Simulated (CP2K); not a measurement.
**PBE/DZVP-MOLOPT-SR-GTH (core potential) run of LiI (Lithium Iodide)**

What is the energy change on altering one bond length of LiI (Lithium Iodide) at PBE/DZVP-MOLOPT-SR-GTH (core potential)? 

The results are computed with CP2K 2026.2.

4 further runs of the same task are left out: 2 that didn't finish, 2 set aside as unsound or not needed.

## (1) Starting point

LiI has 2 atoms, charge 0, and is taken as a singlet. As SMILES, `[Li][I]`. Geometry: the measured bond length.

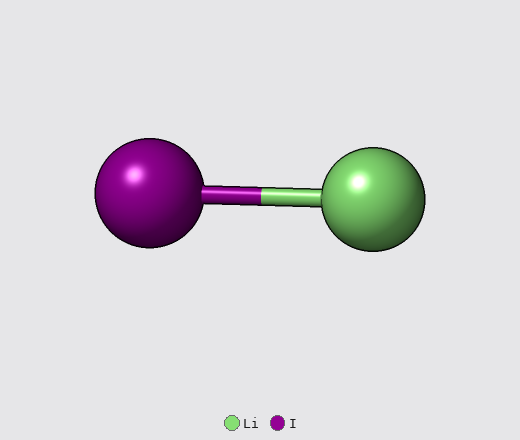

The structure, seen from a chosen angle (lithium green, iodine purple).

## (2) A single-point energy at PBE/DZVP-MOLOPT-SR-GTH (core potential)

Contents of gas.inp:

```
&GLOBAL
 PROJECT gas
 RUN_TYPE ENERGY
 PRINT_LEVEL MEDIUM
&END GLOBAL

&FORCE_EVAL
 METHOD Quickstep
 &DFT
  BASIS_SET_FILE_NAME BASIS_MOLOPT
  POTENTIAL_FILE_NAME GTH_POTENTIALS
  # Quickstep
  &QS
   METHOD GPW
   EPS_DEFAULT 1.0E-10
  &END QS
  &MGRID
   CUTOFF 400
   REL_CUTOFF 50
   NGRIDS 4
  &END MGRID
  &POISSON
   PERIODIC NONE
   POISSON_SOLVER MULTIPOLE
  &END POISSON
  # SCF settings
  &SCF
   SCF_GUESS ATOMIC
   EPS_SCF 1.0E-06
   MAX_SCF 80
   ADDED_MOS 5
   &DIAGONALIZATION
    ALGORITHM STANDARD
   &END DIAGONALIZATION
   &MIXING
    METHOD BROYDEN_MIXING
    ALPHA 0.3
    NBUFFER 8
   &END MIXING
  &END SCF
  &XC
   &XC_FUNCTIONAL PBE
   &END XC_FUNCTIONAL
  &END XC
  &PRINT
   &MOMENTS
    PERIODIC F
    REFERENCE COM
    MAX_MOMENT 1
   &END MOMENTS
   &MO ON
    ENERGIES T
    OCCUPATION_NUMBERS T
    NDIGITS 6
    &EACH
     QS_SCF 0
    &END EACH
    ADD_LAST NUMERIC
   &END MO
   &HIRSHFELD OFF
   &END HIRSHFELD
  &END PRINT
 &END DFT
 # atoms, cell and kinds
 &SUBSYS
  # vacuum box
  &CELL
   ABC 9.4 9.4 11.8
   PERIODIC NONE
  &END CELL
  &COORD
   Li     0.000000     0.000000     0.000000
   I      0.000000     0.000000     2.391924
  &END COORD
  &TOPOLOGY
   &CENTER_COORDINATES
   &END CENTER_COORDINATES
  &END TOPOLOGY
  &KIND Li
   BASIS_SET DZVP-MOLOPT-SR-GTH-q3
   POTENTIAL GTH-PBE-q3
  &END KIND
  &KIND I
   BASIS_SET DZVP-MOLOPT-SR-GTH-q7
   POTENTIAL GTH-PBE-q7
  &END KIND
 &END SUBSYS
&END FORCE_EVAL
```

Run with:

```bash
$ OMP_NUM_THREADS=1 cp2k.psmp -i gas.inp -o gas.out
```

Output:

```text
CP2K| version string:                                       CP2K version 2026.2
[...]
 GLOBAL| Method name                                                        CP2K
[...]
 GLOBAL| Run type                                                         ENERGY
[...]
 DFT| Spin restricted Kohn-Sham (RKS) calculation                            RKS
 DFT| Multiplicity                                                             1
[...]
 DFT| Charge                                                                   0
[...]
 FUNCTIONAL| PBE:
 QS| Method:                                                                 GPW
[...]
 QS| Density cutoff [a.u.]:                                                200.0
[...]
 QS| Relative density cutoff [a.u.]:                                        25.0
[...]
                             - Atoms:                                          2
[...]
                             - Spherical basis functions:                     19
[...]
 Number of electrons:                                                         10
[...]
     1 NoMix/Diag. 0.30E+00    1.3     0.89341775       -18.8932253861 -1.89E+01
[...]
    22 Broy./Diag. 0.30E+00    1.6     0.00000090       -18.9654606717 -8.40E-07
  *** SCF run converged in    22 steps ***
[...]
  Overlap energy of the core charge distribution:               0.00000000023675
  Self energy of the core charge distribution:                -31.03042709512659
  Core Hamiltonian energy:                                      5.25655850862933
  Hartree energy:                                              10.90322079235546
  Exchange-correlation energy:                                 -4.09481287775973
  Total energy:                                               -18.96546067166479
[...]
                     Mulliken Population Analysis
 #  Atom  Element  Kind  Atomic population                           Net charge
       1     Li       1          2.481386                              0.518614
       2     I        2          7.518614                             -0.518614
 # Total charge                             10.000000                  0.000000
[...]
  Dipole moment [Debye]
    X= -0.2731168E-10 Y= -0.2731113E-10 Z= -0.7070608E+01  Total=      7.0706083
 ENERGY| Total FORCE_EVAL ( QS ) energy [hartree]            -18.965460671664786
[...]
```

Wall time 33 s (1 thread of Arm Neoverse V1, shared host); peak memory 1.5 GiB.

## (3) The distorted shape

Contents of molecule.xyz:

```xyz
2

Li     0.000000     0.000000    -1.913576
I      0.000000     0.000000     2.391924
```

Contents of run.inp:

```
&GLOBAL
  PROJECT_NAME run
  RUN_TYPE ENERGY
  PRINT_LEVEL MEDIUM
&END GLOBAL

&FORCE_EVAL
  METHOD QS
  &DFT
    BASIS_SET_FILE_NAME BASIS_MOLOPT
    POTENTIAL_FILE_NAME GTH_POTENTIALS
    CHARGE 0
    MULTIPLICITY 1
    &QS
      METHOD GPW
      EPS_DEFAULT 1.0E-10
    &END QS
    &MGRID
      CUTOFF 400
      REL_CUTOFF 50
      NGRIDS 4
    &END MGRID
    &POISSON
      PERIODIC NONE
      POISSON_SOLVER MULTIPOLE
    &END POISSON
    &SCF
      SCF_GUESS ATOMIC
      EPS_SCF 1.0E-06
      MAX_SCF 80
      ADDED_MOS 10
      &DIAGONALIZATION
        ALGORITHM STANDARD
      &END DIAGONALIZATION
      &MIXING
        METHOD PULAY_MIXING
        ALPHA 0.3
        NBUFFER 4
      &END MIXING
    &END SCF
    &XC
      &XC_FUNCTIONAL PBE
      &END XC_FUNCTIONAL
    &END XC
    &PRINT
      &MOMENTS
        PERIODIC F
        REFERENCE COM
        MAX_MOMENT 1
      &END MOMENTS
      &MO ON
        ENERGIES T
        OCCUPATION_NUMBERS T
        NDIGITS 6
        &EACH
          QS_SCF 0
        &END EACH
        ADD_LAST NUMERIC
      &END MO
      &HIRSHFELD OFF
      &END HIRSHFELD
    &END PRINT
  &END DFT
  &SUBSYS
    &CELL
      ABC [angstrom] 9.4 9.4 13.7
      PERIODIC NONE
    &END CELL
    &TOPOLOGY
      COORD_FILE_NAME molecule.xyz
      COORD_FILE_FORMAT XYZ
      &CENTER_COORDINATES
      &END CENTER_COORDINATES
    &END TOPOLOGY
    &KIND Li
      BASIS_SET DZVP-MOLOPT-SR-GTH-q3
      POTENTIAL GTH-PBE-q3
    &END KIND
    &KIND I
      BASIS_SET DZVP-MOLOPT-SR-GTH-q7
      POTENTIAL GTH-PBE-q7
    &END KIND
  &END SUBSYS
&END FORCE_EVAL
```

Run with:

```bash
$ OMP_NUM_THREADS=1 cp2k.psmp run.inp > run.out
```

Output:

```text
CP2K| version string:                                       CP2K version 2026.2
[...]
 GLOBAL| Method name                                                        CP2K
[...]
 GLOBAL| Run type                                                         ENERGY
[...]
 DFT| Spin restricted Kohn-Sham (RKS) calculation                            RKS
 DFT| Multiplicity                                                             1
[...]
 DFT| Charge                                                                   0
[...]
 FUNCTIONAL| PBE:
 QS| Method:                                                                 GPW
[...]
 QS| Density cutoff [a.u.]:                                                200.0
[...]
 QS| Relative density cutoff [a.u.]:                                        25.0
[...]
                             - Atoms:                                          2
[...]
                             - Spherical basis functions:                     19
[...]
 Number of electrons:                                                         10
[...]
     1 NoMix/Diag. 0.30E+00    1.8     0.91881816       -18.8177594511 -1.88E+01
[...]
    22 Pulay/Diag. 0.30E+00    2.1     0.00000011       -18.8880252629  1.28E-06
  *** SCF run converged in    22 steps ***
[...]
  Overlap energy of the core charge distribution:               0.00000000000000
  Self energy of the core charge distribution:                -31.03042709512659
  Core Hamiltonian energy:                                      5.14348399500288
  Hartree energy:                                              11.01683736493451
  Exchange-correlation energy:                                 -4.01791952773208
  Total energy:                                               -18.88802526292128
[...]
                     Mulliken Population Analysis
 #  Atom  Element  Kind  Atomic population                           Net charge
       1     Li       1          2.384360                              0.615640
       2     I        2          7.615640                             -0.615640
 # Total charge                             10.000000                  0.000000
[...]
  Dipole moment [Debye]
    X=  0.8179678E-11 Y=  0.8178774E-11 Z= -0.1329949E+02  Total=     13.2994930
 ENERGY| Total FORCE_EVAL ( QS ) energy [hartree]            -18.888025262921278
[...]
```

Wall time 45 s (1 thread of Arm Neoverse V1, shared host); peak memory 1.4 GiB.

## (4) What came out

At PBE/DZVP-MOLOPT-SR-GTH (core potential):

```
                                                          quantity         value
                                         first shape: total energy  -18.96546 Eh
                                        first shape: dipole moment        7.07 D
                                          first shape: HOMO energy      -5.09 eV
                                          first shape: LUMO energy      -1.89 eV
                                        first shape: HOMO–LUMO gap       3.21 eV
                                     distorted shape: total energy  -18.88803 Eh
                                    distorted shape: dipole moment       13.30 D
                                      distorted shape: HOMO energy      -3.94 eV
                                      distorted shape: LUMO energy      -3.65 eV
                                    distorted shape: HOMO–LUMO gap       0.29 eV
energy change with the Li1–I2 bond stretched from 2.392 to 4.306 Å      2.107 eV
```

In words: With the Li1–I2 bond stretched from 2.392 to 4.306 Å the energy rises by 2.11 eV (49 kcal/mol). The first shape isn't relaxed at this level, so the change isn't measured from a minimum.
